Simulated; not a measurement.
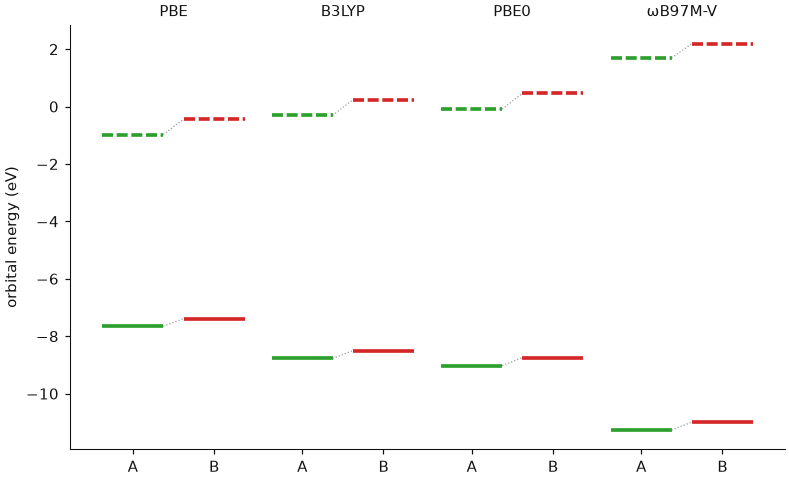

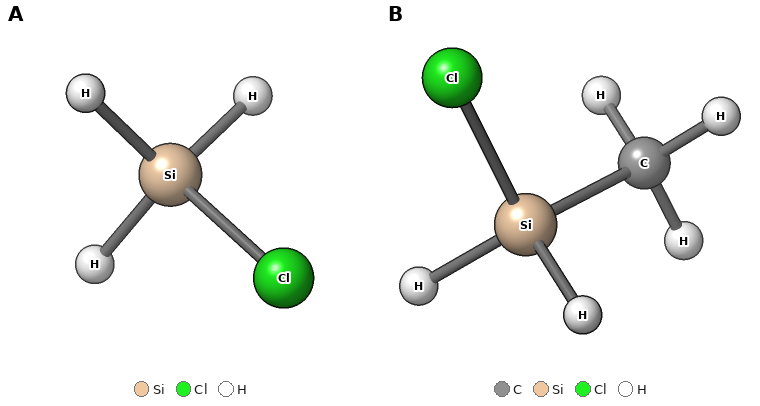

One change: A, SiH₃Cl (SMILES [SiH3]Cl), becomes B, CH₅ClSi (SMILES C[SiH2]Cl). H on Si is replaced by CH₃. HOMO (solid) and LUMO (dashed) computed in def2-TZVPP at PBE0-D4/def2-TZVP geometries, both minima by their frequencies, gas phase. Empty levels above zero depend strongly on the basis.

What does the change do to HOMO and LUMO?

PBE: the HOMO rises by 0.26 eV, the LUMO rises by 0.54 eV, and the separation goes from 6.68 to 6.95 eV. B3LYP: the HOMO rises by 0.27 eV, the LUMO rises by 0.54 eV, and the separation goes from 8.47 to 8.74 eV. PBE0: the HOMO rises by 0.28 eV, the LUMO rises by 0.54 eV, and the separation goes from 8.94 to 9.21 eV. ωB97M-V: the HOMO rises by 0.28 eV, the LUMO rises by 0.49 eV, and the separation goes from 12.97 to 13.17 eV.

Do the functionals agree on the effect?

They agree on the direction for both levels; the HOMO shift lies between 0.26 and 0.28 eV and the LUMO shift between 0.49 and 0.54 eV, while the separations themselves differ by up to 6.3 eV between functionals.
